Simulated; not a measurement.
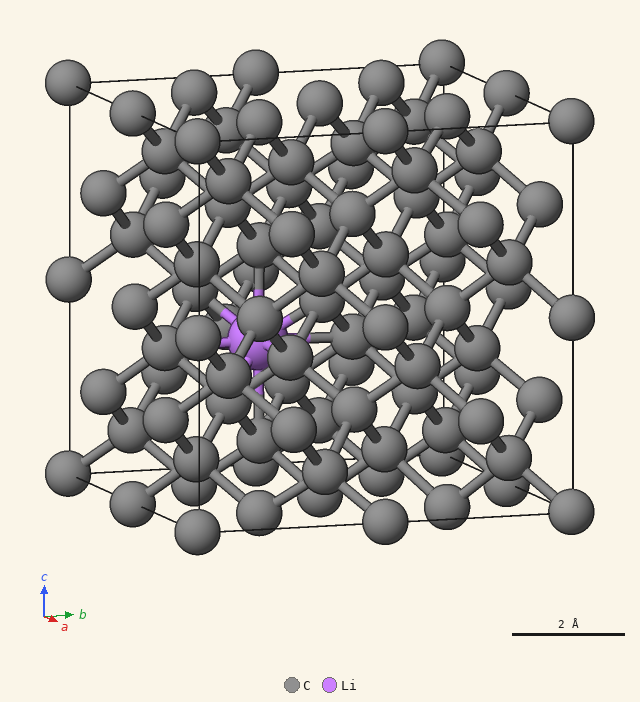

Fig. 1: The starting structure (ball-and-stick view of the cell of the calculation, seen slightly off an axis). An atom can appear more than once, as a periodic image.

Run report: LiC64 (charge +1), geometry relaxation (part 1 of 2)

The run: geometry relaxation of LiC64 (defect cell, 65 atoms in the cell, total charge +1). Method and program: DFT, PBEsol, PAW, plane waves.

**The program's output**
```
Pseudopotentials: kind: paw
Functional definition: PBEsol
  exchange = pbesol_x
  correlation = pbesol_c
Crystal: 65 atoms, lattice volume = 359.062 Å³
Basis set: ecut = 420 eV, 7075 PW (Γ), exchange–correlation on 96×96×96 points (8 copies of the dense FFT grid, shifted against one another)
Bands: 194, of which v1, the nominal top of the filled ones, is band 129 counted from 1 (128 counted from 0)
Symmetry: 1 space group operations
k-points: 1
Non-local potential: C, projectors of the file, l = 0: 2, l = 1: 2, l = 2: 1
Non-local potential: Li, projectors of the file, l = 0: 3, l = 1: 2, l = 2: 1
PAW form: soft (Blöchl's): semilocal exchange-correlation on the pseudo side does not see the compensation charge
PAW frozen core: C, regenerated for the run's functional, and the local potential with it (the file was generated under x = pbe(κ = 0.804, μ = 0.2195149727645171), c = pbe(β = 0.06672455060314922))
PAW one-centre angular grid: C, 110 points (default); XC on 64 Gauss nodes
PAW one-centre angular grid: Li, 110 points (default); XC on 64 Gauss nodes
Initial density: superposition of atomic densities (neutral atoms scaled as one to the charged cell's electrons: chi_scale 0, normalization atom), corrected by the library's trained network
Initial wavefunctions: pseudopotential atomic-orbital guess
Functional: x = pbesol(κ = 0.804, μ = 0.12345679012345678), c = pbesol(β = 0.046)
SCF iter   1: F=—  HF=-15997.039517 eV  |F-HF|=—  |Δ(HF+E_count)|=         —  Δρ=9.35e-3  dr2=7.36e-1  ethr=1.77e-3  ⟨swp⟩=6.0  Hψ=838  notcnv=0  defer=16
preconditioner: auto → Resta (q_TF=auto, 2.582 Å⁻¹)  ε∞=4.4  [insulator: Δε(μ)=5.274 eV  Ē_g=17.030 eV  σ=0.010 eV  W_gap=1.00  n_scr=92 (ndim 8)  ℏωp=31.4 eV  f_vac=0.000  D(μ)=0.00/eV (n_scr^D=0)  ε∞_Penn≈4.4]
SCF iter   2: F=—  HF=-15996.875478 eV  |F-HF|=—  |Δ(HF+E_count)|=   1.64e-1  Δρ=4.53e-3  dr2=1.08e-1  ethr=2.85e-4  ⟨swp⟩=2.0  Hψ=233  notcnv=0  defer=56
SCF iter   3: F=—  HF=-15996.844134 eV  |F-HF|=—  |Δ(HF+E_count)|=   3.13e-2  Δρ=1.36e-3  dr2=5.10e-3  ethr=4.19e-5  ⟨swp⟩=3.0  Hψ=241  notcnv=0  defer=56
SCF iter   4: F=—  HF=-15996.844944 eV  |F-HF|=—  |Δ(HF+E_count)|=   8.10e-4  Δρ=2.65e-4  dr2=1.74e-4  ethr=1.98e-6  ⟨swp⟩=2.0  Hψ=330  notcnv=0  defer=56
iter 5 did not close the SCF: its close was put off for the readings that it lacked (scf_convergence_deferred on its scf_iter line)
SCF iter   5: F=-15996.844948 eV  HF=-15996.844946 eV  |F-HF|=1.88e-6  |Δ(HF+E_count)|=   1.68e-6  Δρ=7.14e-5  dr2=9.91e-6  ethr=6.74e-8  ⟨swp⟩=2.0  Hψ=266  notcnv=0  defer=56
SCF iter   6: F=-15996.844950 eV  HF=-15996.844950 eV  |F-HF|=1.18e-7  |Δ(HF+E_count)|=   3.95e-6  Δρ=1.19e-5  dr2=4.26e-7  ethr=3.84e-9  ⟨swp⟩=9.0  Hψ=975  notcnv=0
SCF 1 converged in 6 iterations: F = -15996.844950 eV  dr2 = 4.26e-7
  greatest PAW one-centre occupation: 1.003 electrons in one spin orbital (limit 2), on the Li atom at site 64 (counted from 0), in its partial waves of l = 0
relax step   1: F+E_penalty+E_count = -15996.84494953 eV  Δ(F+E_penalty+E_count) = +0.000e0 eV  max|allowed force component| = 4.314e0 eV/Å  Δτ_max = 0.0000 Å  (6 SCF iters, dr2 threshold 2.25e-5 eV, accepted)
Initial density: handed on by an earlier stage of this run
Initial wavefunctions: those handed on with the density
iter 1 solved again at ethr=1.20e-4 eV; its pass at ethr=3.10e-3 eV (dr2=3.10e-1 eV) is discarded
SCF iter   1: F=—  HF=-15998.944442 eV  |F-HF|=—  |Δ(HF+E_count)|=         —  Δρ=1.08e-2  dr2=3.08e-1  ethr=1.20e-4  ⟨swp⟩=1.0  Hψ=631  notcnv=0  defer=56
preconditioner: auto → Resta (q_TF=auto, 2.582 Å⁻¹)  ε∞=4.4  [insulator: Δε(μ)=5.391 eV  Ē_g=17.062 eV  σ=0.010 eV  W_gap=1.00  n_scr=92 (ndim 8)  ℏωp=31.4 eV  f_vac=0.000  D(μ)=0.00/eV (n_scr^D=0)  ε∞_Penn≈4.4]
SCF iter   2: F=—  HF=-15998.869944 eV  |F-HF|=—  |Δ(HF+E_count)|=   7.45e-2  Δρ=5.10e-3  dr2=5.08e-2  ethr=1.19e-4  ⟨swp⟩=2.0  Hψ=210  notcnv=0  defer=56
SCF iter   3: F=—  HF=-15998.856678 eV  |F-HF|=—  |Δ(HF+E_count)|=   1.33e-2  Δρ=8.41e-4  dr2=1.27e-3  ethr=1.97e-5  ⟨swp⟩=2.0  Hψ=226  notcnv=0  defer=56
SCF iter   4: F=—  HF=-15998.856538 eV  |F-HF|=—  |Δ(HF+E_count)|=   1.40e-4  Δρ=1.52e-4  dr2=6.57e-5  ethr=4.91e-7  ⟨swp⟩=2.0  Hψ=323  notcnv=0  defer=56
SCF iter   5: F=-15998.856533 eV  HF=-15998.856534 eV  |F-HF|=8.52e-7  |Δ(HF+E_count)|=   3.80e-6  Δρ=3.50e-5  dr2=4.08e-6  ethr=2.55e-8  ⟨swp⟩=12.0  Hψ=963  notcnv=0
SCF 2 converged in 5 iterations: F = -15998.856533 eV  dr2 = 4.08e-6
relax step   2: F+E_penalty+E_count = -15998.85653324 eV  Δ(F+E_penalty+E_count) = -2.012e0 eV  max|allowed force component| = 1.803e0 eV/Å  Δτ_max = 0.0620 Å  (5 SCF iters, dr2 threshold 1.00e-4 eV, accepted)
SCF iter   1: F=—  HF=-15999.508584 eV  |F-HF|=—  |Δ(HF+E_count)|=         —  Δρ=9.58e-3  dr2=2.92e-1  ethr=6.18e-4  ⟨swp⟩=4.0  Hψ=401  notcnv=0  defer=56
preconditioner: auto → Resta (q_TF=auto, 2.582 Å⁻¹)  ε∞=4.4  [insulator: Δε(μ)=5.379 eV  Ē_g=17.045 eV  σ=0.010 eV  W_gap=1.00  n_scr=92 (ndim 8)  ℏωp=31.4 eV  f_vac=0.000  D(μ)=0.00/eV (n_scr^D=0)  ε∞_Penn≈4.4]
SCF iter   2: F=—  HF=-15999.430943 eV  |F-HF|=—  |Δ(HF+E_count)|=   7.76e-2  Δρ=4.32e-3  dr2=4.65e-2  ethr=1.13e-4  ⟨swp⟩=3.0  Hψ=307  notcnv=0  defer=56
SCF iter   3: F=—  HF=-15999.416934 eV  |F-HF|=—  |Δ(HF+E_count)|=   1.40e-2  Δρ=6.33e-4  dr2=7.92e-4  ethr=1.80e-5  ⟨swp⟩=2.0  Hψ=276  notcnv=0  defer=56
SCF iter   4: F=—  HF=-15999.416752 eV  |F-HF|=—  |Δ(HF+E_count)|=   1.82e-4  Δρ=1.32e-4  dr2=4.72e-5  ethr=3.07e-7  ⟨swp⟩=2.0  Hψ=267  notcnv=0  defer=56
SCF iter   5: F=-15999.416748 eV  HF=-15999.416749 eV  |F-HF|=4.75e-7  |Δ(HF+E_count)|=   3.19e-6  Δρ=2.74e-5  dr2=2.57e-6  ethr=1.83e-8  ⟨swp⟩=12.0  Hψ=1028  notcnv=0
SCF 3 converged in 5 iterations: F = -15999.416748 eV  dr2 = 2.57e-6
relax step   3: F+E_penalty+E_count = -15999.41674835 eV  Δ(F+E_penalty+E_count) = -5.602e-1 eV  max|allowed force component| = 1.651e-1 eV/Å  Δτ_max = 0.0565 Å  (5 SCF iters, dr2 threshold 1.00e-4 eV, accepted)
SCF iter   1: F=—  HF=-15999.418786 eV  |F-HF|=—  |Δ(HF+E_count)|=         —  Δρ=6.24e-4  dr2=1.15e-3  ethr=6.02e-6  ⟨swp⟩=3.0  Hψ=345  notcnv=0  defer=56
preconditioner: auto → Resta (q_TF=auto, 2.582 Å⁻¹)  ε∞=4.4  [insulator: Δε(μ)=5.377 eV  Ē_g=17.032 eV  σ=0.010 eV  W_gap=1.00  n_scr=92 (ndim 8)  ℏωp=31.4 eV  f_vac=0.000  D(μ)=0.00/eV (n_scr^D=0)  ε∞_Penn≈4.4]
SCF iter   2: F=—  HF=-15999.419505 eV  |F-HF|=—  |Δ(HF+E_count)|=   7.18e-4  Δρ=2.89e-4  dr2=1.88e-4  ethr=4.44e-7  ⟨swp⟩=2.0  Hψ=293  notcnv=0  defer=56
SCF iter   3: F=—  HF=-15999.419448 eV  |F-HF|=—  |Δ(HF+E_count)|=   5.64e-5  Δρ=4.15e-5  dr2=3.00e-6  ethr=7.29e-8  ⟨swp⟩=2.0  Hψ=232  notcnv=0  defer=56
SCF iter   4: F=-15999.419448 eV  HF=-15999.419448 eV  |F-HF|=4.27e-8  |Δ(HF+E_count)|=   3.06e-7  Δρ=7.98e-6  dr2=1.46e-7  ethr=6.60e-10  ⟨swp⟩=9.0  Hψ=827  notcnv=0
SCF 4 converged in 4 iterations: F = -15999.419448 eV  dr2 = 1.46e-7
relax step   4: F+E_penalty+E_count = -15999.41944813 eV  Δ(F+E_penalty+E_count) = -2.700e-3 eV  max|allowed force component| = 1.918e-2 eV/Å  Δτ_max = 0.0050 Å  (4 SCF iters, dr2 threshold 1.70e-6 eV, accepted)
iter 1 solved again at ethr=5.94e-11 eV; its pass at ethr=3.10e-3 eV (dr2=1.53e-7 eV) is discarded
SCF iter   1: F=—  HF=-15999.418606 eV  |F-HF|=—  |Δ(HF+E_count)|=         —  Δρ=8.13e-6  dr2=1.53e-7  ethr=5.94e-11  ⟨swp⟩=1.0  Hψ=456  notcnv=0
preconditioner: auto → Resta (q_TF=auto, 2.582 Å⁻¹)  ε∞=4.4  [insulator: Δε(μ)=5.378 eV  Ē_g=17.032 eV  σ=0.010 eV  W_gap=1.00  n_scr=92 (ndim 8)  ℏωp=31.4 eV  f_vac=0.000  D(μ)=0.00/eV (n_scr^D=0)  ε∞_Penn≈4.4]
SCF iter   2: F=—  HF=-15999.419448 eV  |F-HF|=—  |Δ(HF+E_count)|=   8.42e-4  Δρ=4.38e-6  dr2=4.12e-8  ethr=3.88e-11  ⟨swp⟩=3.0  Hψ=573  notcnv=0
SCF iter   3: F=-15999.419448 eV  HF=-15999.419448 eV  |F-HF|=3.07e-10  |Δ(HF+E_count)|=   1.42e-9  Δρ=1.00e-6  dr2=2.51e-9  ethr=1.60e-11  ⟨swp⟩=1.0  Hψ=466  notcnv=0
SCF 5 converged in 3 iterations: F = -15999.419448 eV  dr2 = 2.51e-9
relax step   5: F+E_penalty+E_count = -15999.41944816 eV  Δ(F+E_penalty+E_count) = -3.613e-8 eV  max|allowed force component| = 1.924e-2 eV/Å  Δτ_max = 0.0000 Å  (3 SCF iters, accepted)
```

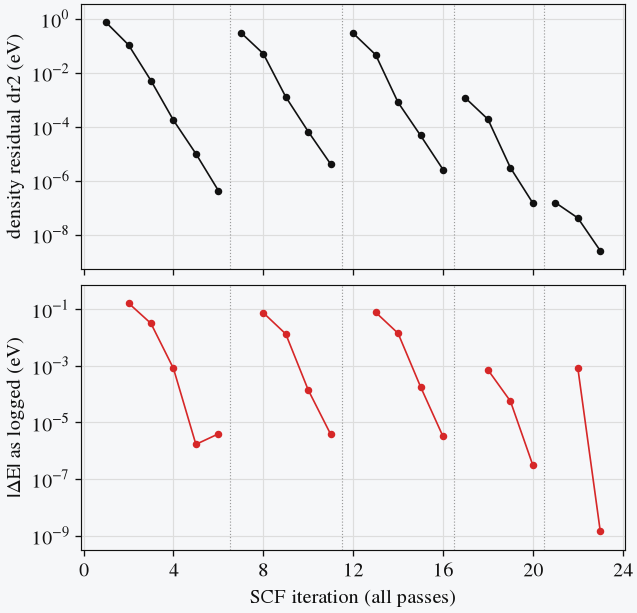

Fig. 2: Convergence of the self-consistent field: density residual dr2 and size of the energy change against the SCF iteration. The dotted lines part the SCF passes of the relaxation: geometry steps, rejected trials and re-solves on a re-selected basis. The 5 passes take 3 to 6 iterations each, 23 in all.

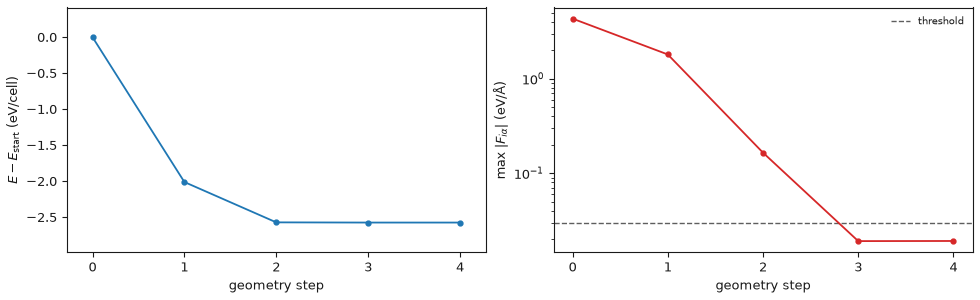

Fig. 3: Progress of the relaxation, step by step (the first geometry is step 0 here and step 1 in the log).

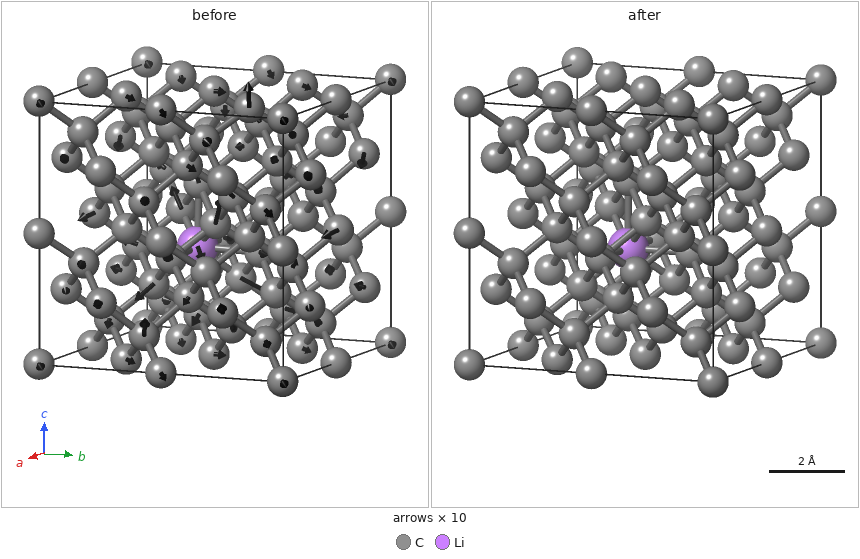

Fig. 4: Before (left) and after (right) the relaxation, at one scale (ball-and-stick view of the cell of the calculation, seen slightly off an axis). The black arrows give the displacements, magnified 10 times. The energy falls by 2.574 eV per cell of the calculation in 4 geometry steps. Largest force component: 4.3 eV/Å at the start, 0.019 eV/Å at the end. The largest move is that of C35, 0.11 Å. Largest moves by element: C 0.11 Å, Li 0.05 Å. The cell doesn't change. Among the contacts that change: C26–Li65 1.714 → 1.825 Å, C18–Li65 1.511 → 1.620 Å, C53–C61 1.498 → 1.598 Å, C18–C57 1.516 → 1.594 Å. Among the angles that change: C15–C23–C31 103.7° → 109.4°, C8–C43–C35 106.9° → 112.2°, C7–C25–C35 113.3° → 108.2°. (Atoms are counted from 1 in the order of the input.)

```
SCF converged after 3 iterations
Free energy (F): -15999.419448 eV
Harris-Foulkes:  -15999.419448 eV  (|F-HF|=3.07e-10)
Internal energy: -15999.419448 eV  (E = F + TS)
E sigma→0 (E₀):  -15999.419448 eV
Fermi energy:    15.620539 eV
--- Per-component energies (eV) ---
  E_band       = 1094.226773
  E_kinetic    = 5929.484194
  E_local      = -3913.455817  (includes V_loc(G=0)·N_el)
  E_nonlocal   = 1679.554233
  E_hartree    = 858.025476
  E_xc         = -3107.010591
  E_vxc        = -3869.588201  (∫ρ·V_xc dr)
  E_paw        = -6122.743335  (= ΣΔE_a)
  E_vpaw       = -447.819766  (= ΣTr[D̂ρ^β])
  E_aug_tail   = 0.000577  (compensation charges beyond the density's cutoff)
  E_ewald      = -11324.624618
  E_core_change = 1.350432  (= ΣΔE_core)
  E_smearing   = -0.000000  (= −TS)
  E_closure    = -0.000000  (closes the sum)
  E_deformation_potential = 22.258671  (in the stress; not in F)
  Σ components = -15999.419448   (vs F -15999.419448, Δ=0.00e0)
--- Forces (eV/Å), atoms counted from 1 ---
  atom   1  C      0.00342180    -0.00208247     0.00598408
  atom   2  C     -0.00326092     0.00457484     0.00231098
  atom   3  C     -0.00025450    -0.00364219    -0.00420875
  atom   4  C     -0.00664766    -0.00105694     0.00107476
  atom   5  C      0.00371598    -0.00349399     0.00200990
  atom   6  C      0.00318264    -0.00886113     0.00350608
  atom   7  C      0.00405024    -0.00129014    -0.00539371
  atom   8  C      0.00444939     0.00139097    -0.00977729
  atom   9  C      0.00026413    -0.00046396     0.00077414
  atom  10  C      0.00366372     0.00441536     0.00302268
  atom  11  C     -0.00167316     0.00902881     0.00310420
  atom  12  C      0.00457623    -0.00247147     0.00068813
  atom  13  C      0.00297848     0.00190593    -0.00502166
  atom  14  C      0.00045852     0.00083211    -0.00010084
  atom  15  C      0.00064647    -0.00319320     0.00225050
  atom  16  C     -0.00121253     0.00054992     0.00026099
  atom  17  C      0.00388253    -0.00367373    -0.00609670
  atom  18  C     -0.00788637    -0.00828997    -0.01851642
  atom  19  C     -0.00639288    -0.00808110    -0.00106890
  atom  20  C      0.00041943     0.00032448     0.00194336
  atom  21  C      0.00089249    -0.00253961     0.00185402
  atom  22  C     -0.00199348    -0.00188925    -0.00488161
  atom  23  C      0.00291486    -0.00342016     0.00744804
  atom  24  C     -0.00575510    -0.00021382     0.00090644
  atom  25  C     -0.00194220     0.00762961     0.01831890
  atom  26  C      0.00238174     0.01152867     0.01569086
  atom  27  C      0.00612858     0.00484039     0.00130690
  atom  28  C     -0.00228058     0.00334804    -0.00390882
  atom  29  C      0.00031667     0.00772820     0.00078017
  atom  30  C      0.00234076     0.00198945     0.00130625
  atom  31  C     -0.00741348    -0.00321725    -0.00991820
  atom  32  C      0.00147987    -0.00222075    -0.00328907
  atom  33  C     -0.00758230    -0.00579862    -0.00094661
  atom  34  C     -0.00372827    -0.00403391     0.00017962
  atom  35  C      0.00181350    -0.01192216    -0.01245641
  atom  36  C     -0.00460824    -0.00350603    -0.00574949
  atom  37  C      0.00559718     0.00092089     0.00853355
  atom  38  C     -0.00561612     0.00330797     0.00518622
  atom  39  C     -0.00280952    -0.00441037    -0.00373342
  atom  40  C     -0.00292558    -0.00738862     0.00149762
  atom  41  C      0.00086491     0.01251325     0.00421427
  atom  42  C      0.00508025     0.00889145     0.00386905
  atom  43  C      0.00575096    -0.00665050     0.00499720
  atom  44  C     -0.00191593     0.00506036     0.00257343
  atom  45  C      0.00090575    -0.00219761    -0.00202701
  atom  46  C     -0.00283743    -0.00074650    -0.00205286
  atom  47  C      0.00556882     0.00005313    -0.00171542
  atom  48  C      0.00393138     0.00445062     0.00239260
  atom  49  C      0.00263741     0.00315344    -0.00010598
  atom  50  C      0.00240838     0.00591354     0.00041309
  atom  51  C      0.00166859    -0.00347242     0.00125847
  atom  52  C     -0.00536499    -0.01342572    -0.00044582
  atom  53  C     -0.01923941    -0.00980380    -0.00507689
  atom  54  C     -0.00610211    -0.01143553     0.00023476
  atom  55  C     -0.00374078    -0.00599118    -0.00538373
  atom  56  C      0.00483172     0.00166464     0.00883168
  atom  57  C      0.00874874     0.00019537     0.00464283
  atom  58  C     -0.00629827     0.00496790     0.00613279
  atom  59  C      0.00574337     0.00201885    -0.00501137
  atom  60  C      0.00675356     0.01198893     0.00141802
  atom  61  C      0.00364930     0.01263462     0.01333704
  atom  62  C      0.00633758     0.01033842     0.00151809
  atom  63  C      0.00029948     0.00109015    -0.00219568
  atom  64  C     -0.00364067     0.00301994    -0.00966709
  atom  65  Li    -0.00163536    -0.00138741    -0.01701914
  max |Σ_I F_I| component: 2.83e-6 eV/Å
--- Charged-cell corrections in eV (Makov–Payne, q = +1.000 e, ε = 5.700) ---
  F (periodic)     = -15999.419448  (uncorrected; the corrections below are reported, never added to it)
  E_corr1          = +0.504230  (monopole, q²α_M/2εL)
  F Makov-Payne    = -15998.915218  (F + E_corr1; no measured alignment; for a localised charge, not one spread in a band: unchecked)
--- Band table (eV) ---
```

Cost: the run behind this (65 atoms in its input, 3 SCF iterations) took 8.4 s (wall time) on one NVIDIA H100 GPU, with 4 threads of AMD EPYC 7R13. Command: `dft run in.yaml --threads 4 --pin off --max-ram 58900MiB --runs-dir r --events-out ev --progress --plain --backend cuda --devices 0, --max-vram 37GiB`. The host was shared with other jobs. The program was a development build.
